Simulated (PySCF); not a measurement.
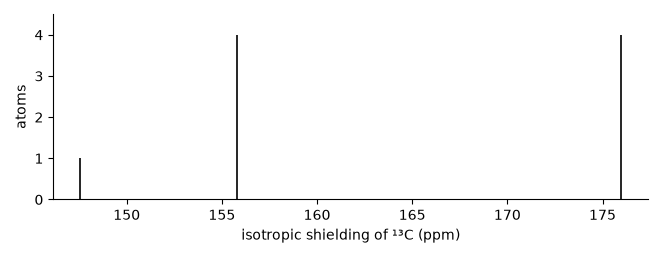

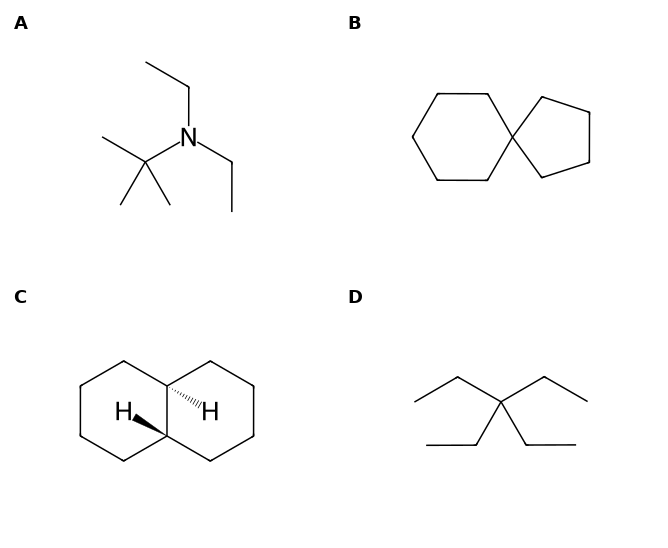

The sticks are computed shieldings of one of the molecules, for one fixed geometry (PBE0-D3(BJ)/def2-SVP) with near-equal lines merged to their mean. Low shielding means a high chemical shift. Method: GIAO PBE0/pcSseg-1 NMR shielding, non-relativistic, gas phase (PySCF 2.14.0).

Match the spectrum to a structure.

D, `CCC(CC)(CC)CC`. Its 9 C atoms give lines at 147.6, 155.8 (4 atoms), 176.0 (4 atoms) ppm.

Run times: 4 timed runs behind this (PBE0/pcSseg-1 NMR shielding; inputs of 28 to 29 atoms) needed 60 to 77 s of wall time each, on one thread (processor not recorded).
